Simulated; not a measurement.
# Na on Pt(100): change of the work function

Wanted: Δφ(θ) for Na/Pt(100), starting from the hollow site.

Method: plane-wave DFT, PBE, built-in PAW.

## 1. The starting structure

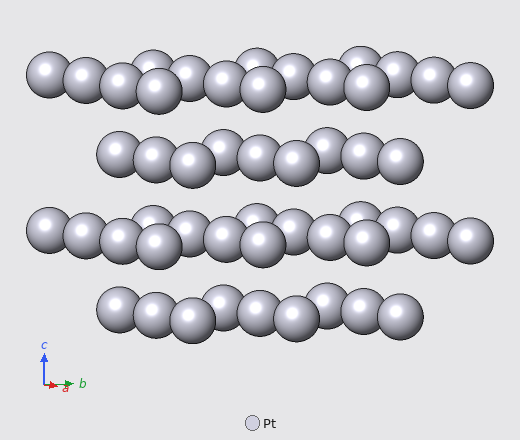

The cell as given, from the side, with the c axis up (platinum light grey). 3×3×1 cells are drawn. Some periodic images of atoms are drawn too.

The cell holds 4 atoms: 4 Pt. Cell: a = 2.772 Å, b = 2.772 Å, c = 23.880 Å, α = 90.0°, β = 90.0°, γ = 90.0°. Vacuum lies along c.

Structure file:

```cif
data_structure
_symmetry_space_group_name_H-M 'P 1'
_symmetry_Int_Tables_number 1
_cell_length_a 2.7719
_cell_length_b 2.7719
_cell_length_c 23.8800
_cell_angle_alpha 90.000
_cell_angle_beta 90.000
_cell_angle_gamma 90.000
_cell_volume 183.47
loop_
_atom_site_label
_atom_site_type_symbol
_atom_site_fract_x
_atom_site_fract_y
_atom_site_fract_z
_atom_site_occupancy
Pt1 Pt 0.50000 0.50000 0.37688 1
Pt2 Pt 0.00000 0.00000 0.45896 1
Pt3 Pt 0.50000 0.50000 0.54104 1
Pt4 Pt 0.00000 0.00000 0.62312 1
```

## 2. The clean slab

The bare slab comes first, as the zero from which every change is counted. The two lowest layers are held at bulk places and the upper ones relax. The dipole correction removes the false field that a one-sided slab makes across the periodic vacuum, so each face gets a flat vacuum level of its own.

input.yaml reads:

```yaml
crystal:
  lattice:
    - [2.7718585823, 0.0, 0.0]
    - [0.0, 2.7718585823, 0.0]
    - [0.0, 0.0, 23.88]
  atoms:
    - { symbol: Pt, position: [0.5, 0.5, 0.3768844221] }
    - { symbol: Pt, position: [0.0, 0.0, 0.458961474] }
    - { symbol: Pt, position: [0.5, 0.5, 0.541038526] }
    - { symbol: Pt, position: [0.0, 0.0, 0.6231155779] }
kpoints:
  mp_grid: { grid: [12, 12, 1] }
hamiltonian:
  xc: pbe
scf:
  occupations: { method: fermi_dirac, width: 0.1 }
  convergence: { dr2_threshold: 1.0e-08 }
efield:
  axis: 3
  dipole_correction: true
  ramp_position: 0.97
  ramp_width: 0.06
relax:
  f_tol: 0.02
  max_steps: 60
  constraints: [{ sites: [0, 1] }]
output:
  write_potential: true
  write_density: true
  volumetric_format: npy
```

The run is started by

```console
$ dft run input.yaml --threads 4 --pin off --max-ram 16384MiB --backend cpu --events-out ev --progress --plain --runs-dir out
```

Numbers of over 12 decimals in the logs are rounded to 6 here.

What it wrote:

```text
Engine: dft, aarch64-unknown-linux-gnu
Pseudopotentials: kind: paw
Pseudopotential: Pt, paw, valence charge 18, recommended cutoff 420 eV (normal), Pt.paw
Functional definition: PBE
  parameter kappa = 0.804
  parameter beta = 0.066725
  exchange = pbe_x(kappa = kappa, mu = beta*pi^2/3)
  correlation = pbe_c(beta = beta)
Crystal: 4 atoms, lattice volume = 183.475 Å³
Basis set: ecut = 420 eV, 3659 PW (Γ), exchange–correlation on 40×40×320 points (8 copies of the dense FFT grid, shifted against one another)
Bands: 44, of which v1, the nominal top of the filled ones, is band 36 counted from 1 (35 counted from 0)
Symmetry: 8 space group operations
k-points: 28 of 144
Non-local potential: Pt, projectors of the file, l = 0: 3, l = 1: 2, l = 2: 2, l = 3: 1
PAW form: soft (Blöchl's): semilocal exchange-correlation on the pseudo side does not see the compensation charge
PAW one-centre angular grid: Pt, 590 points (default); XC on 64 Gauss nodes
Initial density: superposition of atomic densities (neutral atoms: chi_scale 0, normalization atom), corrected by the library's trained network
Initial wavefunctions: pseudopotential atomic-orbital guess
Functional: x = pbe(κ = 0.804, μ = 0.219515), c = pbe(β = 0.066725)
SCF iter   1: F=—  HF=-50090.468609 eV  |F-HF|=—  |Δ(HF+E_count)|=         —  Δρ=8.04e-3  dr2=7.30e-1  ethr=1.77e-3  p=0.000 e·Å  D=1.04e-13 V/Å  ΔV_dip=-0.00 eV  dr2_dipole=4.98e-7  V_vac-E_F(+/−)=5.19/5.19 eV  ⟨swp⟩=8.3  Hψ=5558  notcnv=0  defer=9
efield: sawtooth ramp at fractional position 0.9700 (set: `efield.ramp_position`, or a place that a band, a saddle search or an elastic batch's reference lends), width 0.0600; the density the first Hamiltonian is built on has a dipole p = 0.000 e·Å; the dipole correction subtracts the counter field D = 1.04e-13 V/Å, which shifts the + side's vacuum level by -0.00 eV against the − side's; the planar-averaged density in the ramp window peaks in size at 3.8e-6 e/Å³
preconditioner: auto → LDOS  [metal: Δε(μ)=0.022 eV  Ē_g=7.459 eV  σ=0.100 eV  W_gap=0.05  n_scr=36 (ndim 8)  ℏωp=17.3 eV  f_vac=0.607  D(μ)=6.87/eV (n_scr^D=54)  β→1.0]
SCF iter   2: F=—  HF=-50090.449355 eV  |F-HF|=—  |Δ(HF+E_count)|=   1.93e-2  Δρ=5.49e-3  dr2=9.54e-2  ethr=1.01e-3  p=0.000 e·Å  D=3.52e-5 V/Å  ΔV_dip=-0.00 eV  dr2_dipole=5.42e-7  V_vac-E_F(+/−)=5.66/5.67 eV  ⟨swp⟩=2.4  Hψ=1628  notcnv=0  defer=30
SCF iter   3: F=—  HF=-50090.441055 eV  |F-HF|=—  |Δ(HF+E_count)|=   8.30e-3  Δρ=1.95e-3  dr2=6.90e-2  ethr=1.33e-4  p=0.000 e·Å  D=4.87e-6 V/Å  ΔV_dip=-0.00 eV  dr2_dipole=4.18e-8  V_vac-E_F(+/−)=5.55/5.55 eV  ⟨swp⟩=2.0  Hψ=1911  notcnv=0  defer=30
SCF iter   4: F=—  HF=-50090.437309 eV  |F-HF|=—  |Δ(HF+E_count)|=   3.75e-3  Δρ=6.62e-4  dr2=1.10e-3  ethr=9.59e-5  p=0.000 e·Å  D=7.89e-7 V/Å  ΔV_dip=-0.00 eV  dr2_dipole=9.83e-10  V_vac-E_F(+/−)=5.66/5.66 eV  ⟨swp⟩=1.8  Hψ=1304  notcnv=0  defer=30
SCF iter   5: F=—  HF=-50090.437574 eV  |F-HF|=—  |Δ(HF+E_count)|=   2.65e-4  Δρ=2.48e-4  dr2=1.11e-4  ethr=1.52e-6  p=0.000 e·Å  D=8.19e-7 V/Å  ΔV_dip=-0.00 eV  dr2_dipole=2.05e-10  V_vac-E_F(+/−)=5.65/5.65 eV  ⟨swp⟩=2.8  Hψ=2122  notcnv=0  defer=30
SCF iter   6: F=—  HF=-50090.437595 eV  |F-HF|=—  |Δ(HF+E_count)|=   2.06e-5  Δρ=5.85e-5  dr2=1.53e-5  ethr=1.55e-7  p=-0.000 e·Å  D=-4.67e-8 V/Å  ΔV_dip=0.00 eV  dr2_dipole=3.46e-11  V_vac-E_F(+/−)=5.64/5.64 eV  ⟨swp⟩=2.1  Hψ=1826  notcnv=0  defer=30
SCF iter   7: F=—  HF=-50090.437619 eV  |F-HF|=—  |Δ(HF+E_count)|=   2.43e-5  Δρ=2.04e-5  dr2=1.14e-6  ethr=2.12e-8  p=-0.000 e·Å  D=-2.67e-7 V/Å  ΔV_dip=0.00 eV  dr2_dipole=3.82e-11  V_vac-E_F(+/−)=5.64/5.64 eV  ⟨swp⟩=2.3  Hψ=1864  notcnv=0  defer=30
SCF iter   8: F=—  HF=-50090.437617 eV  |F-HF|=—  |Δ(HF+E_count)|=   1.89e-6  Δρ=8.32e-6  dr2=3.11e-7  ethr=1.58e-9  p=0.000 e·Å  D=8.03e-9 V/Å  ΔV_dip=-0.00 eV  dr2_dipole=2.56e-13  V_vac-E_F(+/−)=5.64/5.64 eV  ⟨swp⟩=3.0  Hψ=2287  notcnv=0  defer=28
SCF iter   9: F=—  HF=-50090.437617 eV  |F-HF|=—  |Δ(HF+E_count)|=   1.58e-8  Δρ=1.89e-6  dr2=2.08e-8  ethr=4.31e-10  p=-0.000 e·Å  D=-4.39e-8 V/Å  ΔV_dip=0.00 eV  dr2_dipole=1.32e-12  V_vac-E_F(+/−)=5.64/5.64 eV  ⟨swp⟩=2.0  Hψ=1753  notcnv=0  defer=28
SCF iter  10: F=-50090.437617 eV  HF=-50090.437617 eV  |F-HF|=2.75e-9  |Δ(HF+E_count)|=   8.80e-9  Δρ=3.52e-7  dr2=3.02e-10  ethr=1.39e-11  p=-0.000 e·Å  D=-1.79e-8 V/Å  ΔV_dip=0.00 eV  dr2_dipole=1.19e-13  V_vac-E_F(+/−)=5.64/5.64 eV  ⟨swp⟩=10.2  Hψ=8697  notcnv=0
SCF 1 converged in 10 iterations: F = -50090.437617 eV  dr2 = 3.02e-10
  greatest PAW one-centre occupation: 1.000 electrons in one spin orbital (limit 2), on the Pt atom at site 2 (counted from 0), in its partial waves of l = 0
relax step   1: F+E_penalty+E_count = -50090.43761743 eV  Δ(F+E_penalty+E_count) = +0.000e0 eV  max|allowed force component| = 2.113e-1 eV/Å  Δτ_max = 0.0000 Å  (10 SCF iters, accepted)
Initial density: handed on by an earlier stage of this run
Initial wavefunctions: those handed on with the density
iter 1 solved again at ethr=1.68e-4 eV; its pass at ethr=3.10e-3 eV (dr2=1.21e-1 eV) is discarded
SCF iter   1: F=—  HF=-50090.448861 eV  |F-HF|=—  |Δ(HF+E_count)|=         —  Δρ=7.20e-3  dr2=1.44e-1  ethr=1.68e-4  p=0.000 e·Å  D=1.16e-7 V/Å  ΔV_dip=-0.00 eV  dr2_dipole=2.86e-2  V_vac-E_F(+/−)=5.68/5.68 eV  ⟨swp⟩=2.0  Hψ=4900  notcnv=0  defer=32
efield: sawtooth ramp at fractional position 0.9700 (set: `efield.ramp_position`, or a place that a band, a saddle search or an elastic batch's reference lends), width 0.0600; the density the first Hamiltonian is built on has a dipole p = 0.000 e·Å; the dipole correction subtracts the counter field D = 1.16e-7 V/Å, which shifts the + side's vacuum level by -0.00 eV against the − side's; the planar-averaged density in the ramp window peaks in size at 7.2e-7 e/Å³
eigensolver tolerance schedule calibrated: the retry pair's looser diagonalisation under-reported the residual by θ = 0.16 (0.12/decade); ethr = c·dr2/N_el runs at the constant in force after the calibration composes with the one it found (an armed cap, an earlier calibration), c = 6.5e-2
preconditioner: auto → LDOS  [metal: Δε(μ)=0.007 eV  Ē_g=7.403 eV  σ=0.100 eV  W_gap=0.02  n_scr=36 (ndim 8)  ℏωp=17.3 eV  f_vac=0.602  D(μ)=7.40/eV (n_scr^D=64)  β→1.0]
SCF iter   2: F=—  HF=-50090.446790 eV  |F-HF|=—  |Δ(HF+E_count)|=   2.07e-3  Δρ=3.16e-3  dr2=5.27e-2  ethr=1.30e-4  p=0.004 e·Å  D=4.28e-3 V/Å  ΔV_dip=-0.10 eV  dr2_dipole=1.12e-2  V_vac-E_F(+/−)=5.57/5.67 eV  ⟨swp⟩=2.0  Hψ=2079  notcnv=0  defer=32
[...]
SCF iter   4: F=—  HF=-50090.445358 eV  |F-HF|=—  |Δ(HF+E_count)|=   1.13e-3  Δρ=1.63e-4  dr2=6.22e-5  ethr=9.24e-6  p=-0.000 e·Å  D=-5.09e-5 V/Å  ΔV_dip=0.00 eV  dr2_dipole=3.74e-6  V_vac-E_F(+/−)=5.65/5.65 eV  ⟨swp⟩=2.0  Hψ=1819  notcnv=0  defer=33
SCF iter   5: F=—  HF=-50090.445347 eV  |F-HF|=—  |Δ(HF+E_count)|=   1.14e-5  Δρ=5.80e-5  dr2=2.88e-5  ethr=8.64e-8  p=-0.000 e·Å  D=-5.54e-5 V/Å  ΔV_dip=0.00 eV  dr2_dipole=1.59e-7  V_vac-E_F(+/−)=5.65/5.65 eV  ⟨swp⟩=3.0  Hψ=2355  notcnv=0  defer=33
SCF iter   6: F=—  HF=-50090.445350 eV  |F-HF|=—  |Δ(HF+E_count)|=   3.11e-6  Δρ=2.93e-5  dr2=1.00e-5  ethr=4.00e-8  p=-0.000 e·Å  D=-9.50e-5 V/Å  ΔV_dip=0.00 eV  dr2_dipole=4.97e-10  V_vac-E_F(+/−)=5.65/5.65 eV  ⟨swp⟩=1.0  Hψ=1199  notcnv=0  defer=33
SCF iter   7: F=—  HF=-50090.445343 eV  |F-HF|=—  |Δ(HF+E_count)|=   6.53e-6  Δρ=1.44e-5  dr2=1.38e-6  ethr=1.39e-8  p=-0.000 e·Å  D=-1.18e-4 V/Å  ΔV_dip=0.00 eV  dr2_dipole=5.10e-9  V_vac-E_F(+/−)=5.65/5.65 eV  ⟨swp⟩=1.1  Hψ=1219  notcnv=0  defer=33
SCF iter   8: F=—  HF=-50090.445344 eV  |F-HF|=—  |Δ(HF+E_count)|=   6.77e-7  Δρ=5.00e-6  dr2=9.92e-8  ethr=1.91e-9  p=-0.000 e·Å  D=-1.35e-4 V/Å  ΔV_dip=0.00 eV  dr2_dipole=3.42e-10  V_vac-E_F(+/−)=5.65/5.65 eV  ⟨swp⟩=2.0  Hψ=1449  notcnv=0  defer=33
SCF iter   9: F=—  HF=-50090.445344 eV  |F-HF|=—  |Δ(HF+E_count)|=   1.17e-7  Δρ=1.59e-6  dr2=1.06e-8  ethr=1.38e-10  p=-0.000 e·Å  D=-1.32e-4 V/Å  ΔV_dip=0.00 eV  dr2_dipole=1.56e-10  V_vac-E_F(+/−)=5.65/5.65 eV  ⟨swp⟩=2.1  Hψ=1693  notcnv=0  defer=33
SCF iter  10: F=-50090.445344 eV  HF=-50090.445344 eV  |F-HF|=4.93e-9  |Δ(HF+E_count)|=   2.56e-8  Δρ=6.75e-7  dr2=2.59e-9  ethr=1.39e-11  p=-0.000 e·Å  D=-1.31e-4 V/Å  ΔV_dip=0.00 eV  dr2_dipole=4.34e-11  V_vac-E_F(+/−)=5.65/5.65 eV  ⟨swp⟩=9.1  Hψ=7976  notcnv=0
SCF 3 converged in 10 iterations: F = -50090.445344 eV  dr2 = 2.59e-9
relax step   3: F+E_penalty+E_count = -50090.44534417 eV  Δ(F+E_penalty+E_count) = -7.708e-3 eV  max|allowed force component| = 2.648e-2 eV/Å  Δτ_max = 0.0673 Å  (10 SCF iters, accepted)
SCF iter   1: F=—  HF=-50090.445437 eV  |F-HF|=—  |Δ(HF+E_count)|=         —  Δρ=3.18e-4  dr2=1.94e-4  ethr=7.05e-6  p=-0.000 e·Å  D=-1.31e-4 V/Å  ΔV_dip=0.00 eV  dr2_dipole=2.64e-5  V_vac-E_F(+/−)=5.66/5.65 eV  ⟨swp⟩=2.1  Hψ=2394  notcnv=0  defer=32
efield: sawtooth ramp at fractional position 0.9700 (set: `efield.ramp_position`, or a place that a band, a saddle search or an elastic batch's reference lends), width 0.0600; the density the first Hamiltonian is built on has a dipole p = -0.000 e·Å; the dipole correction subtracts the counter field D = -1.31e-4 V/Å, which shifts the + side's vacuum level by +0.00 eV against the − side's; the planar-averaged density in the ramp window peaks in size at 4.8e-7 e/Å³
preconditioner: auto → LDOS  [metal: Δε(μ)=0.022 eV  Ē_g=7.459 eV  σ=0.100 eV  W_gap=0.06  n_scr=36 (ndim 8)  ℏωp=17.3 eV  f_vac=0.605  D(μ)=7.26/eV (n_scr^D=64)  β→1.0]
SCF iter   2: F=—  HF=-50090.445425 eV  |F-HF|=—  |Δ(HF+E_count)|=   1.19e-5  Δρ=1.34e-4  dr2=8.54e-5  ethr=2.70e-7  p=0.000 e·Å  D=5.04e-5 V/Å  ΔV_dip=-0.00 eV  dr2_dipole=1.99e-5  V_vac-E_F(+/−)=5.65/5.65 eV  ⟨swp⟩=2.9  Hψ=2553  notcnv=0  defer=32
SCF iter   3: F=—  HF=-50090.445416 eV  |F-HF|=—  |Δ(HF+E_count)|=   9.02e-6  Δρ=4.28e-5  dr2=1.09e-5  ethr=1.19e-7  p=-0.000 e·Å  D=-1.63e-4 V/Å  ΔV_dip=0.00 eV  dr2_dipole=2.88e-7  V_vac-E_F(+/−)=5.66/5.65 eV  ⟨swp⟩=2.0  Hψ=1825  notcnv=0  defer=32
SCF iter   4: F=—  HF=-50090.445411 eV  |F-HF|=—  |Δ(HF+E_count)|=   5.54e-6  Δρ=1.49e-5  dr2=5.94e-7  ethr=1.51e-8  p=-0.000 e·Å  D=-1.36e-4 V/Å  ΔV_dip=0.00 eV  dr2_dipole=3.80e-9  V_vac-E_F(+/−)=5.66/5.65 eV  ⟨swp⟩=2.0  Hψ=1747  notcnv=0  defer=32
SCF iter   5: F=—  HF=-50090.445412 eV  |F-HF|=—  |Δ(HF+E_count)|=   1.84e-6  Δρ=5.87e-6  dr2=3.03e-7  ethr=8.25e-10  p=-0.000 e·Å  D=-1.31e-4 V/Å  ΔV_dip=0.00 eV  dr2_dipole=1.47e-9  V_vac-E_F(+/−)=5.66/5.65 eV  ⟨swp⟩=2.9  Hψ=2117  notcnv=0  defer=32
SCF iter   6: F=—  HF=-50090.445412 eV  |F-HF|=—  |Δ(HF+E_count)|=   4.17e-8  Δρ=3.53e-6  dr2=1.11e-7  ethr=4.20e-10  p=-0.000 e·Å  D=-1.33e-4 V/Å  ΔV_dip=0.00 eV  dr2_dipole=7.73e-10  V_vac-E_F(+/−)=5.66/5.65 eV  ⟨swp⟩=1.1  Hψ=1201  notcnv=0  defer=32
SCF iter   7: F=-50090.445413 eV  HF=-50090.445413 eV  |F-HF|=8.53e-9  |Δ(HF+E_count)|=   3.68e-8  Δρ=1.34e-6  dr2=8.34e-9  ethr=1.39e-11  p=-0.000 e·Å  D=-1.32e-4 V/Å  ΔV_dip=0.00 eV  dr2_dipole=3.90e-12  V_vac-E_F(+/−)=5.66/5.65 eV  ⟨swp⟩=9.0  Hψ=8757  notcnv=0
SCF 4 converged in 7 iterations: F = -50090.445413 eV  dr2 = 8.34e-9
relax step   4: F+E_penalty+E_count = -50090.44541254 eV  Δ(F+E_penalty+E_count) = -6.837e-5 eV  max|allowed force component| = 8.249e-4 eV/Å  Δτ_max = 0.0046 Å  (7 SCF iters, accepted)
NSCF: frozen V_eff on 28 k-points
the band table was solved once a step of the walk had ended and its energy, with any forces and stress, was formed, with the checks that follow a solve (6532 applications of the Hamiltonian). They found nothing against the state; the energy, forces and stress were not computed again (output.eigenvalues in the input reference)
WARN: The output density's exchange-correlation potential varies sharply where the density is thin. Do not read a vacuum level from v_tot or v_xc, or from such a field of the output density. On a cell that repeats whose density bears no net charge and no dipole along the vacuum's axis use v_es (v_loc + v_h of the components); under efield.dipole_correction with no amplitude use v_es + v_field, which holds any externa [...]
SCF converged after 7 iterations
Free energy (F): -50090.445413 eV
Harris-Foulkes:  -50090.445413 eV  (|F-HF|=8.53e-9)
Internal energy: -50090.216692 eV  (E = F + TS)
E sigma→0 (E₀):  -50090.331052 eV
Entropy (-TS):   -0.228721 eV (-57.180 meV/atom)
Fermi energy:    3.855133 eV
Dipole field:    D = -0.000129 V/Å  (p = -0.000131 e·Å, saw-weighted, corrected)
Work function:   Φ+ = 5.6553 eV   Φ− = 5.6522 eV
Levels:          The Fermi level and band energies are counted from a zero that moves with the ramp; work functions are not
--- Per-component energies (eV) ---
  E_band       = -1889.403345
  E_kinetic    = 2546.711662
  E_local      = -116444.306202  (includes V_loc(G=0)·N_el)
  E_nonlocal   = 801.046174
  E_hartree    = 56784.297527
  E_xc         = -1043.845394
  E_vxc        = -1206.741734  (∫ρ·V_xc dr)
  E_paw        = -37816.425362  (= ΣΔE_a)
  E_vpaw       = -1154.697666  (= ΣTr[D̂ρ^β])
  E_aug_tail   = 0.000804  (compensation charges beyond the density's cutoff)
  E_efield     = 0.000000  (sawtooth field / dipole correction)
  E_vefield    = 0.000241  (∫n·V_field dr)
  E_ewald      = 45082.304099
  E_smearing   = -0.228721  (= −TS)
  E_closure    = -0.000000  (closes the sum)
  Σ components = -50090.445413   (vs F -50090.445413, Δ=0.00e0)
--- Forces (eV/Å), atoms counted from 1 ---
  atom   1  Pt    -0.00000000     0.00000000    -0.09145915
  atom   2  Pt     0.00000000     0.00000000     0.09063185
  atom   3  Pt     0.00000000     0.00000000     0.00002566
  atom   4  Pt     0.00000000     0.00000000     0.00082491
  max |Σ_I F_I| component: 2.33e-5 eV/Å
--- Band table (eV; the first three rows and the last of 28) ---
  k-point 0: bands = [... 32 lower, 3.1245, 3.2159, 3.2159, 3.8341, 4.0018, 4.1157, 4.1157, 4.1269, ... 4 higher]
  k-point 1: bands = [... 32 lower, 2.7441, 2.7810, 3.4747, 3.5937, 3.6566, 3.8896, 4.1778, 4.7078, ... 4 higher]
  k-point 2: bands = [... 32 lower, 2.4631, 2.4811, 3.4027, 3.4128, 3.4257, 3.8354, 4.1687, 5.6199, ... 4 higher]
  k-point 27: bands = [... 32 lower, 4.3781, 4.3925, 4.9579, 4.9788, 7.2040, 7.2040, 9.9928, 9.9928, ... 4 higher]
--- Relaxed structure (4 steps of the walk, 4 accepted, 0 SCFs on fresh bases) ---
  F+E_penalty+E_count = -50090.44541254 eV   max|allowed force component| = 8.249e-4 eV/Å
  atoms:
    - { symbol: Pt, position: [0.5, 0.5, 0.3768844221] }
    - { symbol: Pt, position: [0.0, 0.0, 0.458961474] }
    - { symbol: Pt, position: [0.5, 0.5, 0.542925] }
    - { symbol: Pt, position: [0, 0.0, 0.625565] }
```

Run time: 23 s. Hardware: 4 threads of Arm Neoverse V1, shared host; peak memory 0.54 GiB; 89 s of CPU time.

Step by step:

| step | energy less that of the first step (eV) | largest force component (eV/Å) |
| --- | --- | --- |
| 1 | 0.0000 | 0.2113 |
| 2 | 0.0000 | 0.1645 |
| 3 | -0.0077 | 0.0265 |
| 4 | -0.0078 | 0.0008 |

The run keeps the 8 symmetry operations that it works with, so distortions that break them were not tested.

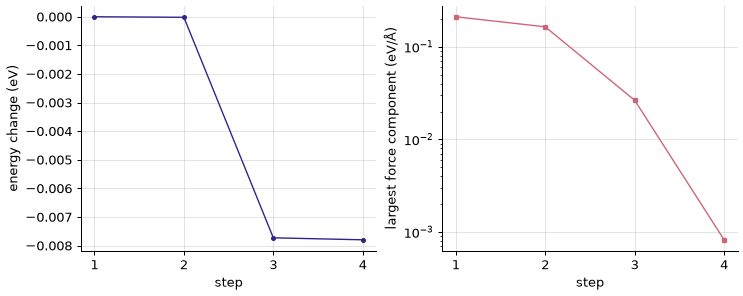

Energy and largest force along the relaxation.

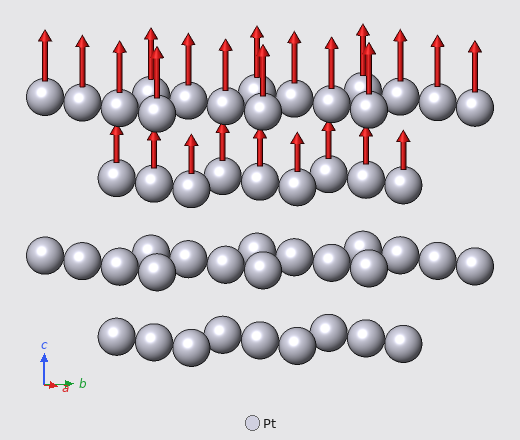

Displacements in the relaxation, exaggerated; the longest in the cell stands for 0.06 Å. 3×3×1 cells are drawn. Some periodic images of atoms are drawn too.

The atoms that moved most (Å):

| atom | dx | dy | dz | length |
| --- | --- | --- | --- | --- |
| Pt4 | 0.000 | 0.000 | 0.058 | 0.058 |
| Pt3 | 0.000 | 0.000 | 0.045 | 0.045 |

The relaxed structure:

```xyz
4
Lattice="2.7719 0.0000 0.0000 0.0000 2.7719 0.0000 0.0000 0.0000 23.8800" Properties=species:S:1:pos:R:3
Pt    1.3859    1.3859    9.0000
Pt    0.0000    0.0000   10.9600
Pt    1.3859    1.3859   12.9651
Pt    0.0000    0.0000   14.9385
```

Numbers from this step:

```
energy at zero smearing   : -50090.3311 eV
work function, upper face : 5.655 eV
dipole along the normal   : -1.31e-4 e·Å
```

Running mean over 1.96 Å of the planar mean; the ramp of the sawtooth is left out. Electron's electrostatic potential energy less the Fermi level against z:

| z (Å) | electron's electrostatic potential energy less the Fermi level (eV) |
| --- | --- |
| 4 | 5.65 |
| 6 | 5.61 |
| 8 | -3.03 |
| 10 | -12.0 |
| 12 | -11.7 |
| 14 | -11.8 |
| 16 | -2.23 |
| 18 | 5.62 |
| 20 | 5.66 |

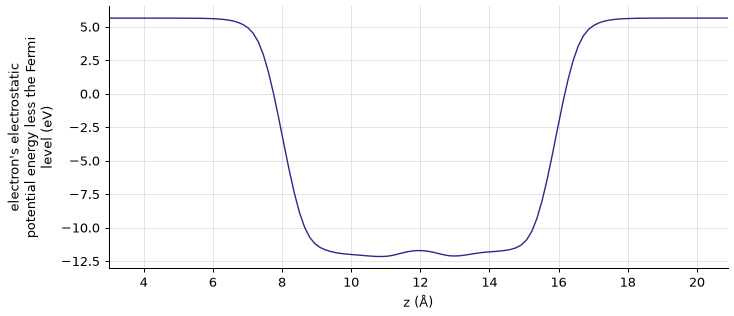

Electron's electrostatic potential energy less the Fermi level against z.

The relaxation took 4 steps and lowered the energy by 0.0078 eV; the largest force on the free atoms ends at 8.2e-4 eV/Å.

The work function of the upper face is 5.66 eV.

[end of part 1 of 4]

[Logs are printed without paths, hosts, clocks, repeated set-up lines and the standing remarks that a program may print on its own settings, such as how far it seeks lower states.]

[Hosts, paths, dates, database ids (printed as entryN), source tags and the programs' standing remarks are cut or masked in the printed files.]

[Maps of the electrostatic potential energy from the program leave out the sawtooth potential of an applied field or a dipole correction, so their vacuum need not be flat; planar profiles and work functions include it.]
